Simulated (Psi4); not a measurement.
Field calculation of C7H8OSi (part 2 of 2)

The same run, continued: C7H8OSi; DLPNO-CCSD(T)/cc-pVDZ, RHF, in an applied electric field (Psi4 1.11). The geometry comes from this level: GFN2-xTB.

Geometry of the input (Å):
```
C  -0.7125  -1.7877  0.0000
C  -1.4632  -0.6930  0.0000
C  -0.9741  0.7465  -0.0000
C  -0.1829  0.9935  1.2625
C  1.0436  0.5131  1.4314
Si 1.6361  -0.5533  -0.0000
C  1.0436  0.5131  -1.4314
C  -0.1829  0.9935  -1.2625
O  0.6325  -1.8693  -0.0000
H  -1.1740  -2.7696  0.0000
H  -2.5336  -0.8300  -0.0000
H  -1.8528  1.3975  -0.0000
H  -0.6883  1.5694  2.0289
H  1.5816  0.7002  2.3484
H  2.9336  -1.1934  -0.0000
H  1.5816  0.7002  -2.3484
H  -0.6883  1.5694  -2.0289
```

### Log, continued
```
    Local MOs per Local MO pair:
      Average =   23 LMOs
      Min     =   23 LMOs
      Max     =   23 LMOs

    Projected AOs per Local MO pair:
      Average =  157 PAOs (14 atoms)
      Min     =   79 PAOs (6 atoms)
      Max     =  170 PAOs (17 atoms)

  ==> Transforming 3-Index Integrals to LMO/PAO basis <==

  ==> Initial semi-canonical MP2 prescreening of pairs <==

  ==> Semi-Canonical MP2 Pair Prescreening <==

    Eliminated Pairs (SC-LMP2)         = 0
    Surviving Pairs                    = 529
    Surviving Pairs / Non-dipole Pairs = (100.00 %)
    Eliminated Pair dE                 = 0.000000000000

  ==> Refined Prescreening (Determines Strong and Weak Pairs) <==

    T_CUT_MKN reset to 1.000e-03
    T_CUT_DO  reset to 5.000e-03

  ==> Forming Local MO Domains <==

    Auxiliary BFs per Local MO:
      Average =  383 AUX BFs (8 atoms)
      Min     =  266 AUX BFs (5 atoms)
      Max     =  496 AUX BFs (10 atoms)

    Projected AOs per Local MO:
      Average =  160 PAOs (15 atoms)
      Min     =  145 PAOs (12 atoms)
      Max     =  170 PAOs (17 atoms)

    Local MOs per Local MO:
      Average =   23 LMOs
      Min     =   23 LMOs
      Max     =   23 LMOs

  ==> Merging LMO Domains into LMO Pair Domains <==

    Auxiliary BFs per Local MO pair:
      Average =  514 AUX BFs (11 atoms)
      Min     =  266 AUX BFs (5 atoms)
      Max     =  608 AUX BFs (15 atoms)

    Local MOs per Local MO pair:
      Average =   23 LMOs
      Min     =   23 LMOs
      Max     =   23 LMOs

    Projected AOs per Local MO pair:
      Average =  167 PAOs (16 atoms)
      Min     =  145 PAOs (12 atoms)
      Max     =  170 PAOs (17 atoms)

    Coefficient sparsity in AO -> LMO transform:   0.00 %
    Coefficient sparsity in AO -> PAO transform:   0.00 %
    Coefficient sparsity in combined transforms:   0.00 %

    Storing transformed LMO/LMO, LMO/PAO, and PAO/PAO integrals in sparse format.
    Required memory: 0.158 GiB (0.00 % reduction from dense format)

  ==> Transforming 3-Index Integrals to LMO/PAO basis <==

  ==> Determining Strong and Weak Pairs (Refined Prescreening Step) <==

  ==> Forming Pair Natural Orbitals (for LMP2) <==

    Natural Orbitals per Local MO pair:
      Avg:  69 NOs
      Min:  48 NOs
      Max: 105 NOs

      Avg Occ Number Tol: 7.644e-10
      Min Occ Number Tol: 3.016e-11
      Max Occ Number Tol: 1.328e-09

      Avg Trace Sum: 0.999944
      Min Trace Sum: 0.999900
      Max Trace Sum: 1.000000

      Avg Energy Ratio: 0.999842
      Min Energy Ratio: 0.999653
      Max Energy Ratio: 1.000000

    PNO truncation energy = -0.000014808691

  ==> PNO-LMP2 Memory Estimate <==

    (q | i a) [AUX, LMO, PAO]  :    0.020 [GB]
    X^{PNO}_{u_{ij} a_{ij}}    :    0.050 [GB]
    (i a_{ij} | j b_{ij})      :    0.021 [GB]
    T_{ij}^{a_{ij} b_{ij}}     :    0.021 [GB]
    U_{ij}^{a_{ij} b_{ij}}     :    0.021 [GB]
    PNO overlaps               :    0.477 [GB]
    Total Memory Required      :    0.610 [GB]
    Total Memory Given         :    3.300 [GB]

  ==> Iterative Local MP2 with Pair Natural Orbitals (PNOs) <==

    E_CONVERGENCE = 1.00e-08
    R_CONVERGENCE = 1.00e-08

                         Corr. Energy    Delta E     Max R     Time (s)
  @PNO-LMP2 iter   1:  -1.167898270574 -1.168e+00  4.587e-04        1
  @PNO-LMP2 iter   2:  -1.184051598929 -1.615e-02  1.059e-04        1
  @PNO-LMP2 iter   3:  -1.186185870580 -2.134e-03  4.177e-05        0
  @PNO-LMP2 iter   4:  -1.186459240812 -2.734e-04  8.522e-06        1
  @PNO-LMP2 iter   5:  -1.186488285638 -2.904e-05  2.604e-06        1
  @PNO-LMP2 iter   6:  -1.186491267985 -2.982e-06  3.561e-07        0
  @PNO-LMP2 iter   7:  -1.186487625803  3.642e-06  9.837e-08        1
  @PNO-LMP2 iter   8:  -1.186487481764  1.440e-07  2.739e-08        1
  @PNO-LMP2 iter   9:  -1.186487182256  2.995e-07  6.279e-09        0
  @PNO-LMP2 iter  10:  -1.186487152826  2.943e-08  3.206e-09        1
  @PNO-LMP2 iter  11:  -1.186487133217  1.961e-08  9.603e-10        1
  @PNO-LMP2 iter  12:  -1.186487128348  4.868e-09  3.740e-10        0

  ==> Final Strong and Weak Pairs <==

    Weak Pairs                      = 0
    Strong Pairs                    = 529
    Strong Pairs / Total Pairs      = (100.00 %)

  Total DLPNO-MP2 Correlation Energy:  -1.186501937039
    MP2 Correlation Energy:            -1.186487128348
    Semicanonical MP2 Correction:       0.000000000000
    Dipole Correction:                  0.000000000000
    PNO Truncation Correction:         -0.000014808691

  @Total DLPNO-MP2 Energy: -634.702005300032

   * WARNING: This answer will likely vary from one obtained by a energy('dlpno-mp2') call
                due to lack of a semi-canonical MP2 prescreening step in DLPNO-MP2, as well
                as slightly tighter cutoffs utilized to increase accuracy in the context of CC!!!

    Auxiliary BFs per Local MO:
      Average =  383 AUX BFs (8 atoms)
      Min     =  266 AUX BFs (5 atoms)
      Max     =  496 AUX BFs (10 atoms)

    Projected AOs per Local MO:
      Average =  160 PAOs (15 atoms)
      Min     =  145 PAOs (12 atoms)
      Max     =  170 PAOs (17 atoms)

    Local MOs per Local MO:
      Average =   23 LMOs
      Min     =   23 LMOs
      Max     =   23 LMOs

  ==> Merging LMO Domains into LMO Pair Domains <==

    Auxiliary BFs per Local MO pair:
      Average =  514 AUX BFs (11 atoms)
      Min     =  266 AUX BFs (5 atoms)
      Max     =  608 AUX BFs (15 atoms)

    Local MOs per Local MO pair:
      Average =   23 LMOs
      Min     =   23 LMOs
      Max     =   23 LMOs

    Projected AOs per Local MO pair:
      Average =  167 PAOs (16 atoms)
      Min     =  145 PAOs (12 atoms)
      Max     =  170 PAOs (17 atoms)

  ==> Forming Pair Natural Orbitals (for LCCSD) <==

    Natural Orbitals per Local MO pair:
      Avg:  39 NOs
      Min:  28 NOs
      Max:  69 NOs

      Avg Occ Number Tol: 4.259e-08
      Min Occ Number Tol: 1.352e-09
      Max Occ Number Tol: 1.557e-07

      Avg Trace Sum: 0.999233
      Min Trace Sum: 0.999001
      Max Trace Sum: 0.999998

      Avg Energy Ratio: 0.998052
      Min Energy Ratio: 0.997001
      Max Energy Ratio: 0.999998

    LMP2 Weak Pair energy = 0.000000000000
    PNO truncation energy = -0.000461410021

  ==> Transforming 3-Index Integrals to LMO/LMO basis <==

  ==> Transforming 3-Index Integrals to PAO/PAO basis <==

    * PAO/PAO Integral Memory After Screening: 0.069 [GiB]

  ==> DLPNO-CCSD Memory Requirements <==

    *** Common Quantities ***
    (q | i j) [AUX, LMO]          :    0.003 [GB]
    (q | i a) [AUX, LMO, PAO]     :    0.020 [GB]
    (q | a b) [AUX, PAO]          :    0.074 [GB]
    (k_{ij}, l_{ij})-like         :    0.001 [GB]
    (k_{ij}, c_{ij})-like         :    0.014 [GB]
    (a_{ij}, b_{ij})-like         :    0.048 [GB]
    (a_{ij}, c_{kj})-like         :    0.303 [GB]
    (i a_{ij} | b_{ij}, c_{ij})   :    0.278 [GB]
    (Q_{ij} | k_{ij} i)           :    0.100 [GB]
    (Q_{ij} | a_{ij} i)           :    0.173 [GB]
    (Q_{ij} | m_{ij} a_{ij})      :    1.035 [GB]
    (Q_{ij} | a_{ij} b_{ij})      :    1.853 [GB]

    *** Maximum ERI buffer space of 0.077 [GB] per pair, over 1 threads...

    Buffer Space for ERIs         :    0.077 [GB]
    Total Memory Required (ERIs)  :    3.977 [GB]

    *** Quantities for LCCSD Iterations ***
    PNO overlaps                  :    0.980 [GB]

    *** Maximum CCSD buffer space of 0.043 [GB] per pair, over 1 threads...

    Buffer Space for Iterations   :    0.043 [GB]
    Total Memory Required (LCCSD) :    4.923 [GB]

    Total Memory Given            :    3.300 [GB]

  Total Required Memory is more than 90% of Available Memory!
    Attempting to switch to semi-direct low memory PNO overlap algorithm...
    Required Memory Reduced to 4.198 [GB]

  Total Required Memory is (still) more than 90% of Available Memory!
    Attempting to switch to disk IO for (Q_{ij}|m_{ij} a_{ij}) integrals...
    Required Memory Reduced to 3.162 [GB]

  Total Required Memory is (still) more than 90% of Available Memory!
    Attempting to switch to disk IO for (Q_{ij}|a_{ij} b_{ij}) integrals...
    Required Memory Reduced to 1.310 [GB]

  ==> (Updated) DLPNO-CCSD Memory Requirements <==

    *** Common Quantities ***
    (q | i j) [AUX, LMO]          :    0.003 [GB]
    (q | i a) [AUX, LMO, PAO]     :    0.020 [GB]
    (q | a b) [AUX, PAO]          :    0.074 [GB]
    (k_{ij}, l_{ij})-like         :    0.001 [GB]
    (k_{ij}, c_{ij})-like         :    0.014 [GB]
    (a_{ij}, b_{ij})-like         :    0.048 [GB]
    (a_{ij}, c_{kj})-like         :    0.303 [GB]
    (i a_{ij} | b_{ij}, c_{ij})   :    0.278 [GB]
    (Q_{ij} | k_{ij} i)           :    0.100 [GB]
    (Q_{ij} | a_{ij} i)           :    0.173 [GB]
    (Q_{ij} | m_{ij} a_{ij})      :    0.000 [GB]
    (Q_{ij} | a_{ij} b_{ij})      :    0.000 [GB]

    *** Maximum ERI buffer space of 0.077 [GB] per pair, over 1 threads...

    Buffer Space for ERIs         :    0.077 [GB]
    Total Memory Required (ERIs)  :    1.089 [GB]

    *** Quantities for LCCSD Iterations ***
    PNO overlaps                  :    0.255 [GB]

    *** Maximum CCSD buffer space of 0.043 [GB] per pair, over 1 threads...

    Buffer Space for Iterations   :    0.043 [GB]
    Total Memory Required (LCCSD) :    1.310 [GB]

    Total Memory Given            :    3.300 [GB]

    Using low memory PNO overlap algorithm...

    Writing (Q_{ij}|m_{ij} a_{ij}) integrals to disk...

    Writing (Q_{ij}|a_{ij} b_{ij}) integrals to disk...

    Computing integrals in the PNO basis from PAO integrals...

  Time Elapsed from last checkpoint   61 (s), Progress 44 %, Integrals for ( 235 /  529) Pairs Computed
    Integral Computation Complete!!! Time Elapsed:   66 seconds

  ==> Local CCSD <==

    E_CONVERGENCE = 1.00e-06
    R_CONVERGENCE = 1.00e-06

                      Corr. Energy    Delta E     Max R1     Max R2     Time (s)
  @LCCSD iter   1:  -1.215582839752 -1.216e+00  3.810e-03  1.625e-03       18
  @LCCSD iter   2:  -1.243515945340 -2.793e-02  7.769e-04  4.459e-04       20
  @LCCSD iter   3:  -1.248893852964 -5.378e-03  6.238e-04  1.306e-04       20
  @LCCSD iter   4:  -1.251380229371 -2.486e-03  2.130e-04  7.382e-05       20
  @LCCSD iter   5:  -1.252260442230 -8.802e-04  8.224e-05  3.777e-05       21
  @LCCSD iter   6:  -1.252341541704 -8.110e-05  2.623e-05  1.466e-05       19
  @LCCSD iter   7:  -1.252381024787 -3.948e-05  1.050e-05  5.312e-06       21
  @LCCSD iter   8:  -1.252392521224 -1.150e-05  6.135e-06  1.941e-06       20
  @LCCSD iter   9:  -1.252396700228 -4.179e-06  3.821e-06  7.850e-07       20
  @LCCSD iter  10:  -1.252401544058 -4.844e-06  2.448e-06  3.176e-07       20
  @LCCSD iter  11:  -1.252403885776 -2.342e-06  1.189e-06  1.901e-07       20
  @LCCSD iter  12:  -1.252405364303 -1.479e-06  6.181e-07  1.127e-07       21
  @LCCSD iter  13:  -1.252406021691 -6.574e-07  2.841e-07  6.281e-08       21

  T1 Diagnostic: 0.01249176

  Total DLPNO-CCSD Correlation Energy:  -1.252867431712
    CCSD Correlation Energy:            -1.252406021691
    Weak Pair Contribution:              0.000000000000
    Semicanonical MP2 Correction:        0.000000000000
    Dipole Pair Correction:              0.000000000000
    PNO Truncation Correction:          -0.000461410021

  @Total DLPNO-CCSD Energy: -634.768370794705
    *** Wow, that was fast! A thousand hallelujahs!!!

   --------------------------------------------
                    DLPNO-CCSD(T)
   --------------------------------------------

  DLPNO convergence set to TIGHT.

  Detailed DLPNO thresholds and cutoffs:
    ALGORITHM    = ITERATIVE (T)
    T_CUT_TNO (T0)             = 1.000e-09
    T_CUT_DO_TRIPLES (T0)      = 1.000e-02
    T_CUT_MKN_TRIPLES (T0)     = 1.000e-02
    T_CUT_TRIPLES_WEAK (T0)    = 1.000e-08
    T_CUT_TNO_PRE (T0)         = 1.000e-07
    T_CUT_DO_TRIPLES_PRE (T0)  = 2.000e-02
    T_CUT_MKN_TRIPLES_PRE (T0) = 1.000e-01
    T_CUT_TNO_STRONG (T)       = 1.000e-08
    T_CUT_TNO_WEAK (T)         = 1.000e-07
    F_CUT_T (T)                = 1.000e-03
    T_CUT_ITER (T)             = 1.000e-05
    MIN_TNOS                   =      9
    TRIPLES_MAX_WEAK_PAIRS     =      1

   Starting Triplet Prescreening...
     T_CUT_TNO set to 1.000e-07
     T_CUT_DO  set to 2.000e-02
     T_CUT_MKN set to 1.000e-01

    Number of (Unique) Local MO triplets: 2277
    Max Number of Possible (Unique) LMO Triplets: 2277 (Ratio: 1.0000)
    Natural Orbitals per Local MO triplet:
      Avg:  38 NOs
      Min:  15 NOs
      Max:  52 NOs

  Time Elapsed from last checkpoint   61 (s), Progress 43 %, Amplitudes for (   982 /   2277) Triplets Computed
    (Relavent) Semicanonical LCCSD(T0) Computation Complete!!! Time Elapsed:  106 seconds

   Continuing computation with surviving triplets...
     Eliminated all triples with energy less than 1.000e-08 Eh...

    * Energy Contribution From Screened Triplets: -0.000000036590

     T_CUT_TNO (re)set to 1.000e-09
     T_CUT_DO  (re)set to 1.000e-02
     T_CUT_MKN (re)set to 1.000e-02

    Number of (Unique) Local MO triplets: 2273
    Max Number of Possible (Unique) LMO Triplets: 2277 (Ratio: 0.9982)
    Natural Orbitals per Local MO triplet:
      Avg:  74 NOs
      Min:  43 NOs
      Max:  98 NOs

  Time Elapsed from last checkpoint   61 (s), Progress  9 %, Amplitudes for (   216 /   2273) Triplets Computed
  Time Elapsed from last checkpoint   61 (s), Progress 21 %, Amplitudes for (   495 /   2273) Triplets Computed
  Time Elapsed from last checkpoint   61 (s), Progress 36 %, Amplitudes for (   840 /   2273) Triplets Computed
  Time Elapsed from last checkpoint   61 (s), Progress 54 %, Amplitudes for (  1237 /   2273) Triplets Computed
  Time Elapsed from last checkpoint   61 (s), Progress 76 %, Amplitudes for (  1736 /   2273) Triplets Computed
    (Relavent) Semicanonical LCCSD(T0) Computation Complete!!! Time Elapsed:  346 seconds

    DLPNO-CCSD(T0) Correlation Energy:  -1.299025772173
    * DLPNO-CCSD Contribution:          -1.252406021691
    * DLPNO-(T0) Contribution:          -0.046619713893
    * Screened Triplets Contribution:   -0.000000036590

  ==> Computing Full Iterative (T) <==

  ==> Sorting Triplets <==

    Number of Strong Triplets:    629, Total Triplets:   2273, Ratio: 0.2767

     T_CUT_TNO (re)set to 1.000e-08 for strong triples
     T_CUT_TNO (re)set to 1.000e-07 for weak triples

    Number of (Unique) Local MO triplets: 2273
    Max Number of Possible (Unique) LMO Triplets: 2277 (Ratio: 0.9982)
    Natural Orbitals per Local MO triplet:
      Avg:  42 NOs
      Min:  18 NOs
      Max:  72 NOs

  ==> DLPNO-(T) Memory Requirements <==

    (q | i j) integrals    : 0.003 [GB]
    (q | i a) integrals    : 0.020 [GB]
    (q | a b) integrals    : 0.074 [GB]
    W_{ijk}^{abc}          : 1.634 [GB]
    V_{ijk}^{abc}          : 1.634 [GB]
    T_{ijk}^{abc}          : 1.634 [GB]
    Total Memory Required  : 4.998 [GB]
    Total Memory Given     : 3.300 [GB]

  Total Required Memory is more than 90% of Available Memory!
    Attempting to switch to disk IO for W and V intermediates...
    Required Memory Reduced to 1.731 [GB]

  ==> (Updated) DLPNO-(T) Memory Requirements <==

    (q | i j) integrals    : 0.003 [GB]
    (q | i a) integrals    : 0.020 [GB]
    (q | a b) integrals    : 0.074 [GB]
    W_{ijk}^{abc}          : 0.000 [GB]
    V_{ijk}^{abc}          : 1.634 [GB]
    T_{ijk}^{abc}          : 0.000 [GB]
    Total Memory Required  : 1.731 [GB]
    Total Memory Given     : 3.300 [GB]

    Writing W_{ijk}^{abc} and W_{ijk}^{abc} to disk...

  Time Elapsed from last checkpoint   61 (s), Progress 25 %, Amplitudes for (   571 /   2273) Triplets Computed
  Time Elapsed from last checkpoint   61 (s), Progress 66 %, Amplitudes for (  1521 /   2273) Triplets Computed
    (Relavent) Semicanonical LCCSD(T0) Computation Complete!!! Time Elapsed:  152 seconds

  ==> Local CCSD(T) <==

    E_CONVERGENCE = 1.00e-06
    R_CONVERGENCE = 1.00e-06

                         Corr. Energy    Delta E     Max R     Time (s)
  @LCCSD(T) iter   1:  -0.048756218979 -4.876e-02  1.845e-05      234
  @LCCSD(T) iter   2:  -0.049012831596 -2.566e-04  2.770e-06      235
  @LCCSD(T) iter   3:  -0.049023739685 -1.091e-05  1.614e-07      253
  @LCCSD(T) iter   4:  -0.049024158501 -4.188e-07  1.217e-08      243

    DLPNO-CCSD(T0) energy at looser tolerance:  -0.046178749421
    DLPNO-CCSD(T)  energy at looser tolerance:  -0.049024158501
    * Net Iterative (T) contribution:           -0.002845409080

  Total DLPNO-CCSD(T) Correlation Energy:  -1.302332591274
    DLPNO-CCSD Contribution:               -1.252867431712
    DLPNO-(T) Contribution:                -0.049465122973
    Screened Triplets Contribution:        -0.000000036590

  @Total DLPNO-CCSD(T) Energy: -634.817835954267

	total time  =       1954 seconds =      32.57 minutes

    Psi4 run time: 0:32:37.74
```

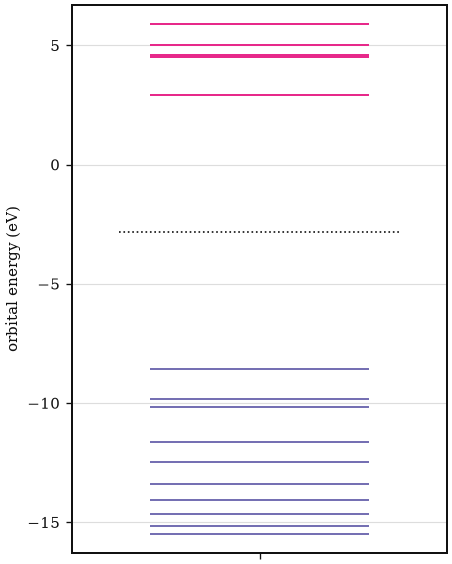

Figure 1. Orbital energies near the frontier (SCF reference); the dotted line parts filled from empty levels, and levels within 0.02 eV of each other stand side by side. Highest filled −8.56 eV, lowest empty 2.93 eV, 11.49 eV apart.

### Key numbers

| quantity | value |
| --- | --- |
| outcome | converged |
| total energy | −634.817836 hartree |
| SCF energy | −633.515503 hartree |
| MP2 energy | −634.702005 hartree |
| CCSD energy | −634.768371 hartree |
| correlation energy | −1.302333 hartree |
| (T) correction | −0.049465 hartree |
| basis functions | 170 |
| T1 diagnostic | 0.012 |
| HOMO of the SCF reference | −8.56 eV |
| LUMO of the SCF reference | 2.93 eV |
| wall time | 33 min |
| peak memory | 2.1 GiB |

Hardware: one thread of Intel Xeon 6975P-C (Granite Rapids). The host was shared with other jobs.
